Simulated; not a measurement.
Atomic calculation, with input and output: Rn⁴⁺

- system: the radon ion Rn⁴⁺ in the configuration [Xe] 4f14 5d10 6s2 6p2 (6p1/2: 2).
- method: Dirac Kohn-Sham, BP86, spin-unpolarised, spherical densities, finite nucleus (the in-house radial solver)

Input file:
```
Z 86
configuration [Hg] 6p2
relativity Dirac
functional b88,p86
spin unpolarised
j_filling energy
nucleus finite rms 5.6915 fm
c 137.035999084
```

Energies in input and log are in hartree, lengths in bohr (the nuclear radius in fm).

Output:
```
1s1/2   1   2.0000       -3616.47245669
2s1/2   1   2.0000        -659.24314550
2p1/2   1   2.0000        -634.72766239
2p3/2   1   4.0000        -533.61588792
3s1/2   1   2.0000        -162.84744503
3p1/2   1   2.0000        -151.63357805
3p3/2   1   4.0000        -128.76656732
3d3/2   1   4.0000        -110.41530283
3d5/2   1   6.0000        -105.62781775
4s1/2   1   2.0000         -40.01153488
4p1/2   1   2.0000         -35.05190954
4p3/2   1   4.0000         -29.30394202
4d3/2   1   4.0000         -21.24203977
4d5/2   1   6.0000         -20.17106449
4f5/2   1   6.0000          -9.65089947
4f7/2   1   8.0000          -9.39199826
5s1/2   1   2.0000          -8.93852917
5p1/2   1   2.0000          -7.13763597
5p3/2   1   4.0000          -5.93269208
5d3/2   1   4.0000          -3.33986540
5d5/2   1   6.0000          -3.17503981
6s1/2   1   2.0000          -2.24842976
6p1/2   1   2.0000          -1.76768692
6p3/2   1   0.0000          -1.57450271
Etot -23610.98592564432
Ekin 27970.098344670732
Encl -60019.78531379029
Eh 8864.143010738695
Exc -425.4419672634533
err 5.987158539852868e-09
it 15
```

Orbitals:

| orbital | occupation | energy (eV) | ⟨r⟩ (bohr) | outer maximum (bohr) |
| --- | --- | --- | --- | --- |
| 1s | 2 | −98409.2 | 0.01505 | 0.00913 |
| 2s | 2 | −17938.9 | 0.06253 | 0.0537 |
| 2p1/2 | 2 | −17271.8 | 0.05102 | 0.0389 |
| 2p3/2 | 4 | −14520.4 | 0.06045 | 0.0471 |
| 3s | 2 | −4431.3 | 0.1626 | 0.151 |
| 3p1/2 | 2 | −4126.2 | 0.1532 | 0.140 |
| 3p3/2 | 4 | −3503.9 | 0.1703 | 0.157 |
| 3d3/2 | 4 | −3004.6 | 0.1475 | 0.121 |
| 3d5/2 | 6 | −2874.3 | 0.1526 | 0.126 |
| 4s | 2 | −1088.8 | 0.3565 | 0.338 |
| 4p1/2 | 2 | −953.811 | 0.3563 | 0.335 |
| 4p3/2 | 4 | −797.401 | 0.3915 | 0.367 |
| 4d3/2 | 4 | −578.025 | 0.3923 | 0.357 |
| 4d5/2 | 6 | −548.883 | 0.4033 | 0.367 |
| 4f5/2 | 6 | −262.614 | 0.4043 | 0.319 |
| 4f7/2 | 8 | −255.569 | 0.4100 | 0.323 |
| 5s | 2 | −243.230 | 0.7692 | 0.721 |
| 5p1/2 | 2 | −194.225 | 0.8106 | 0.749 |
| 5p3/2 | 4 | −161.437 | 0.8941 | 0.822 |
| 5d3/2 | 4 | −90.882 | 1.049 | 0.919 |
| 5d5/2 | 6 | −86.397 | 1.082 | 0.946 |
| 6s | 2 | −61.183 | 1.750 | 1.61 |
| 6p1/2 | 2 | −48.101 | 1.956 | 1.78 |
| 6p3/2 | 0 | −42.844 | 2.144 | 1.96 |

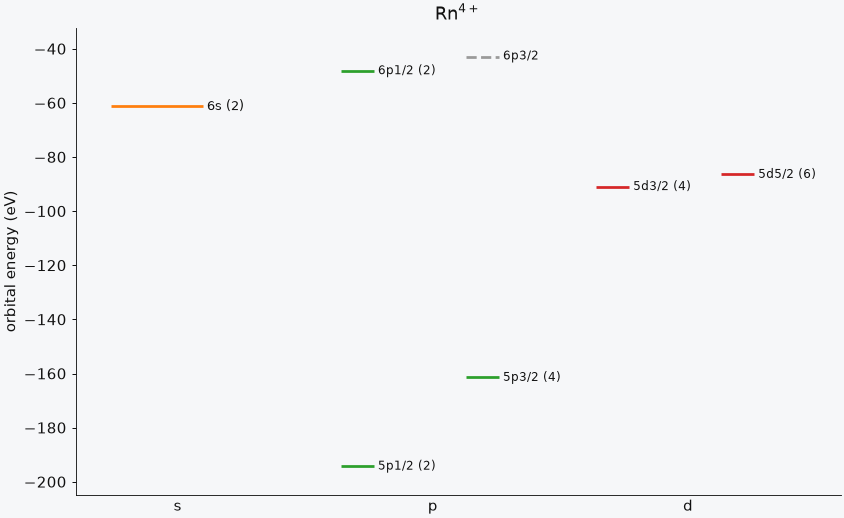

*The outer levels are drawn by angular momentum (occupations in brackets, the lower j at the left of each column, empty levels dashed).*

The highest occupied level is 6p1/2 at −48.1 eV. From the top down the occupied levels run 6p1/2 (−48.1 eV), 6s (−61.2 eV), 5d5/2 (−86.4 eV), 5d3/2 (−90.9 eV), 5p3/2 (−161.4 eV), 5p1/2 (−194.2 eV). The lowest empty level drawn is 6p3/2 at −42.8 eV. Spin-orbit splittings: 6p 5.26 eV, 5d 4.49 eV, 5p 32.8 eV.

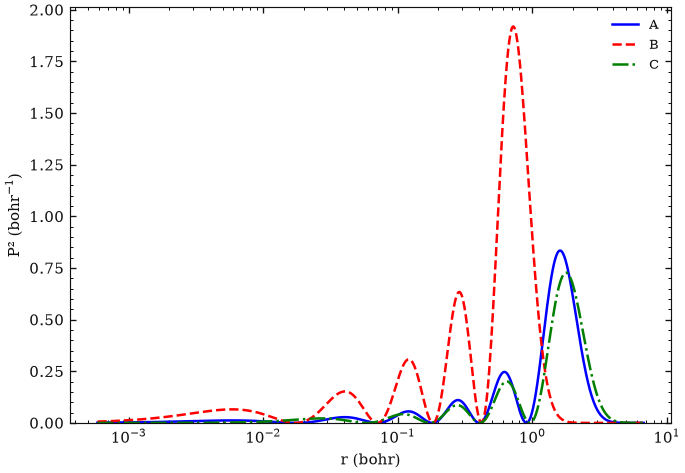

*The radial probability densities P² (large components) of 5s, 6s and 6p1/2.*

A is 6s; B is 5s; C is 6p1/2. 5s: outer maximum at 0.721 bohr, ⟨r⟩ = 0.769 bohr, 4 nodes, eigenvalue −243.2 eV; 6s: outer maximum at 1.61 bohr, ⟨r⟩ = 1.75 bohr, 5 nodes, eigenvalue −61.2 eV; 6p1/2: outer maximum at 1.78 bohr, ⟨r⟩ = 1.96 bohr, 4 nodes, eigenvalue −48.1 eV.

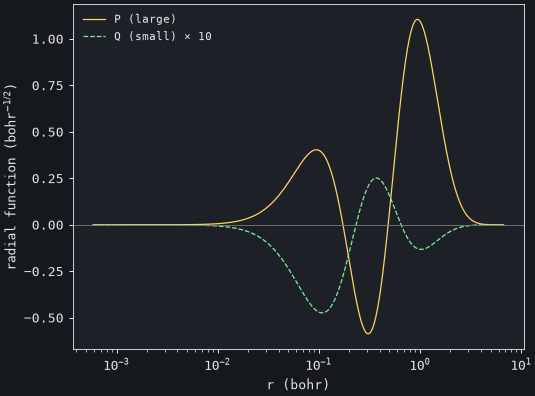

*The large and small radial components of one occupied spinor.*

It is 5d5/2. The spinor has κ = −3: the large component has l = 2 and 2 radial nodes (r = 0.174 and 0.486 bohr), the small one has l = 3. The small component carries 0.046 % of the norm; ⟨r⟩ = 1.08 bohr and the eigenvalue is −86.4 eV. The nodes of P give n − l − 1 and its extent picks the shell; Q has as many nodes as P for κ < 0 and one more for κ > 0.

Summary:

- outcome: converged
- total energy: −23610.9859 hartree
- kinetic energy: 27970.0983 hartree
- electron–nucleus energy: −60019.7853 hartree
- Hartree energy: 8864.1430 hartree
- exchange–correlation energy: −425.441967 hartree
- radius at density 0.001 e/bohr³: 3.44 bohr
- SCF iterations: 15
- hardware: 1 CPU thread, shared host

Time and hardware: the run behind this took 0.2 s of wall time on one thread (processor not recorded).
